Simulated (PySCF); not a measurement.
```yaml
atoms:
  - { symbol: C, position_ang: [-0.8027, -1.3169, 0.6411] }
  - { symbol: C, position_ang: [-0.4121, -0.2080, -0.0672] }
  - { symbol: C, position_ang: [-1.1189, 0.9848, -0.1122] }
  - { symbol: O, position_ang: [-2.2759, 1.2382, 0.5300] }
  - { symbol: C, position_ang: [0.8954, -0.2399, -0.8193] }
  - { symbol: C, position_ang: [2.0087, 0.4342, -0.0606] }
  - { symbol: O, position_ang: [1.9123, 0.9788, 1.0002] }
  - { symbol: H, position_ang: [-1.7092, -1.3512, 1.2203] }
  - { symbol: H, position_ang: [-0.2036, -2.2072, 0.6494] }
  - { symbol: H, position_ang: [-0.7771, 1.8288, -0.6885] }
  - { symbol: H, position_ang: [-2.5136, 0.4795, 1.0791] }
  - { symbol: H, position_ang: [0.8097, 0.2637, -1.7861] }
  - { symbol: H, position_ang: [1.2047, -1.2690, -1.0158] }
  - { symbol: H, position_ang: [2.9817, 0.3838, -0.5925] }
```

Geometry: GFN2-xTB.

Method: PySCF, UKS B3LYP, pcH-1 on C H O, non-relativistic, mean-field spin-orbit, GIAO.

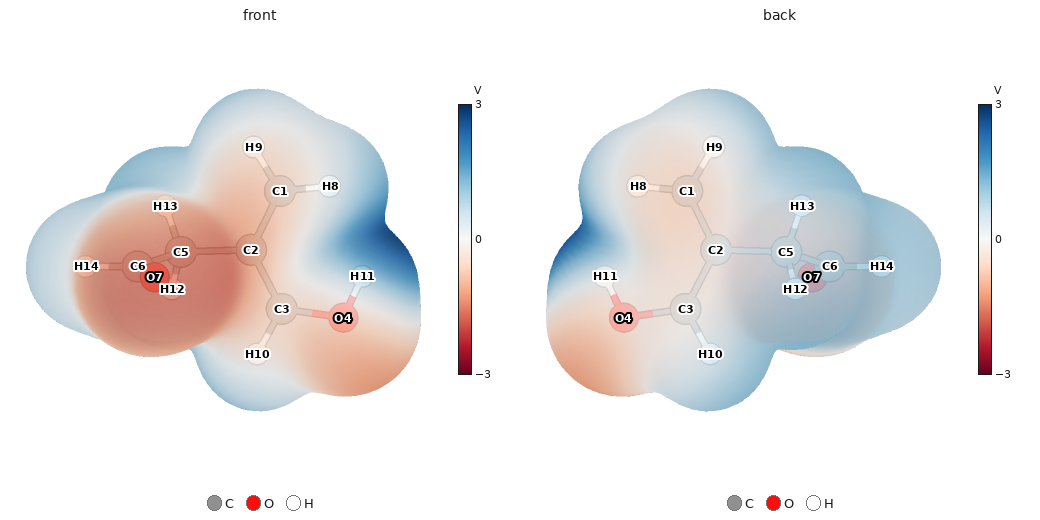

C₅H₇O₂ (doublet). The electrostatic potential painted on the density surface at 0.002 e/bohr³, seen from the front and from behind; the colour scale runs from red (negative) to blue (positive).

> Where is the surface potential most negative and most positive?

The most negative region (about −1.7 V, or −39 kcal/mol for a unit charge) lies over O7, the most positive (about +2.6 V, or +60 kcal/mol for a unit charge) over H11. O7 is a likely acceptor of a hydrogen bond.

Cost: the PySCF run behind this (14 atoms in its input) took 47 s of wall time on one thread of Arm Neoverse V1, with a peak memory of 0.97 GiB. The host was shared with other jobs.
